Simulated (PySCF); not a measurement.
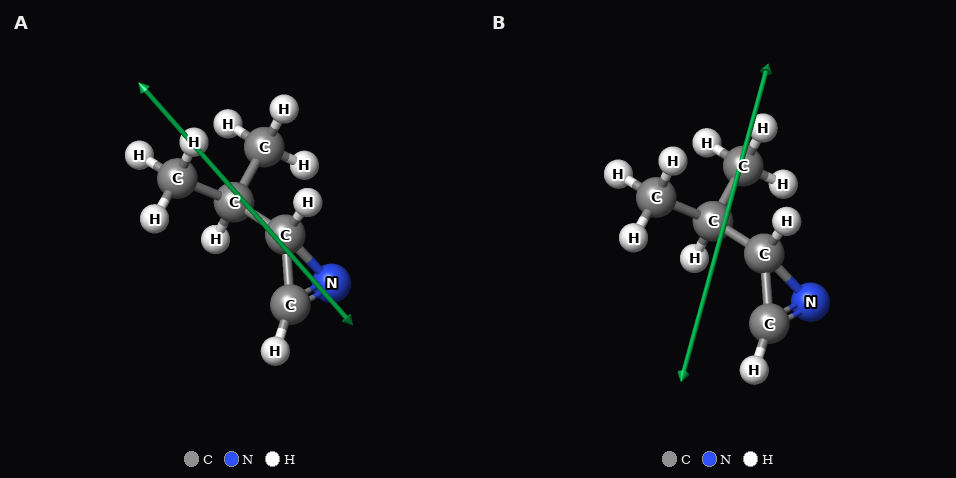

The double arrows show the directions of two transition dipoles from the ground state (lengths mean nothing). The geometry was computed by an optimisation with PBE0-D3(BJ)/def2-SVP. No frequency run is at hand to confirm it as a minimum. Method: TDDFT CAM-B3LYP/def2-SVPD, vertical, gas phase, core orbitals frozen in the response (PySCF 2.14.0).

One belongs to singlet state 5 and one to singlet state 9. Which is which?

Answer. A: state 9, 8.60 eV (144 nm), oscillator strength 0.12, mainly HOMO → LUMO+4 (weight 0.58).
B: state 5, 8.12 eV (153 nm), oscillator strength 0.046, mainly HOMO → LUMO+2 (weight 0.57).

Timing: the TDDFT CAM-B3LYP/def2-SVPD run behind this (15 atoms in its input) took 2 min (wall time) on one thread (processor not recorded).
